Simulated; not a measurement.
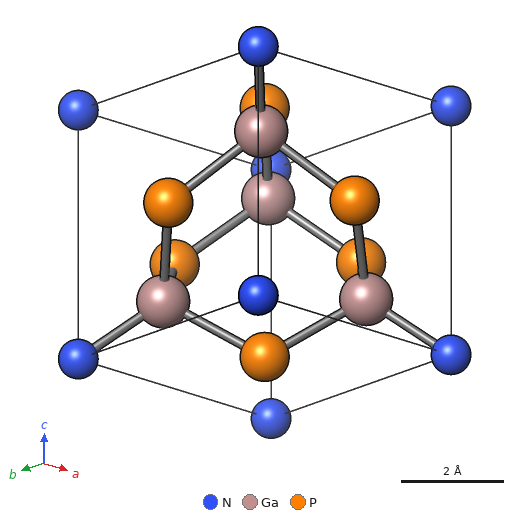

View from a general direction, drawn as a ball-and-stick model. The edges of the conventional unit cell are marked.

Ga₄P₃N, space group P-43m (No. 215), a = 5.21 Å, b = 5.21 Å, c = 5.21 Å, α = 90.00°, β = 90.00°, γ = 90.00°.

Level of theory and settings: difference of finished runs, DFT, HSE06, plane waves, PAW, an energy cutoff of 420 eV.

### Is the electronic structure metallic or gapped?

A semiconductor at this level, with a gap of 0.64 eV.

Provenance: a structure type filled with these elements by a generator (whether the compound takes this form wasn't checked). Earlier steps of the study may have refined or changed the cell and positions. It was the input of a calculation with the program.
